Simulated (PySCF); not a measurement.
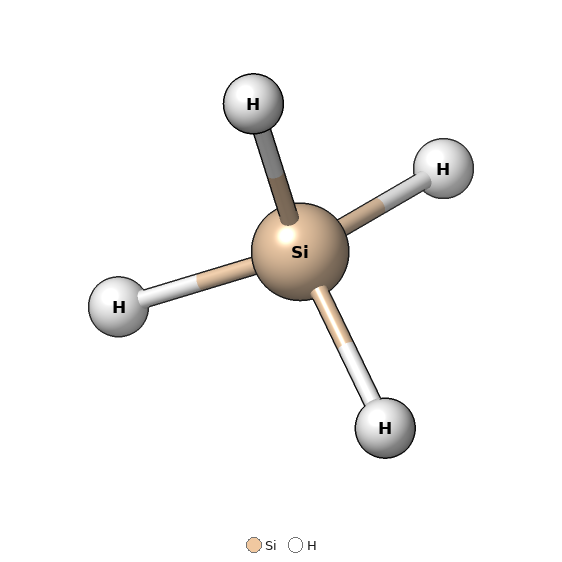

Computed geometry: PBE0-D4/def2-TZVP optimisation. No frequency run is at hand to confirm it as a minimum. Level of theory: RHF-CCSD(T), frozen core/def2-TZVPP, density fitting (PySCF 2.14.0).

What does the calculation give?

The species is SiH₄.
- T1 diagnostic: 0.011

Cost: a run of the CCSD(T)/def2-TZVPP calculation behind this (5 atoms in its input) took 9.9 s on 4 threads of Arm Neoverse V1. The host was shared, so the time is rough.
